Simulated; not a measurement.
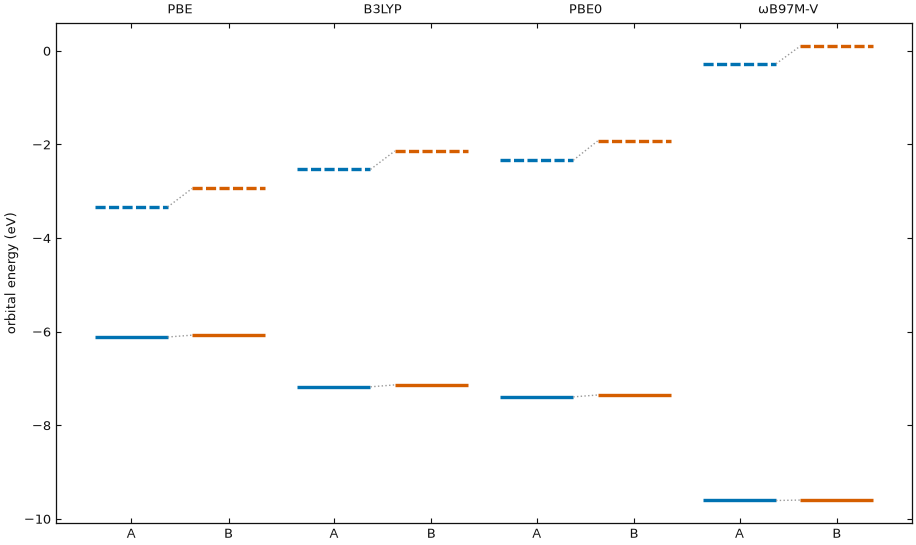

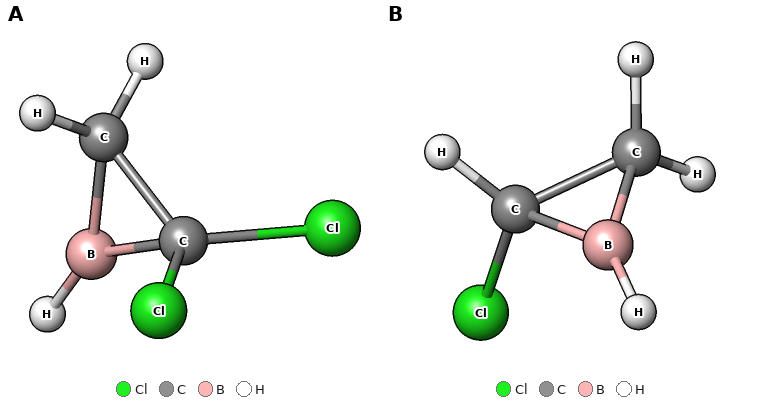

One change: A, C₂H₃BCl₂ (SMILES ClC1(Cl)BC1), becomes B, C₂H₄BCl (SMILES Cl[C@H]1BC1). Cl on C is replaced by H. HOMO (solid) and LUMO (dashed) computed in def2-TZVPP at PBE0-D4/def2-TZVP geometries, both minima by their frequencies, gas phase. Empty levels above zero depend strongly on the basis.

### What does the change do to HOMO and LUMO?

PBE: the HOMO rises by 0.04 eV, the LUMO rises by 0.39 eV, and the separation goes from 2.78 to 3.13 eV. B3LYP: the HOMO rises by 0.04 eV, the LUMO rises by 0.39 eV, and the separation goes from 4.65 to 5.00 eV. PBE0: the HOMO rises by 0.04 eV, the LUMO rises by 0.41 eV, and the separation goes from 5.06 to 5.43 eV. ωB97M-V: the HOMO hardly moves, the LUMO rises by 0.38 eV, and the separation goes from 9.33 to 9.70 eV.

### Do the functionals agree on the effect?

They agree on the direction for both levels; the HOMO shift lies between 0.01 and 0.04 eV and the LUMO shift between 0.38 and 0.41 eV, while the separations themselves differ by up to 6.6 eV between functionals.
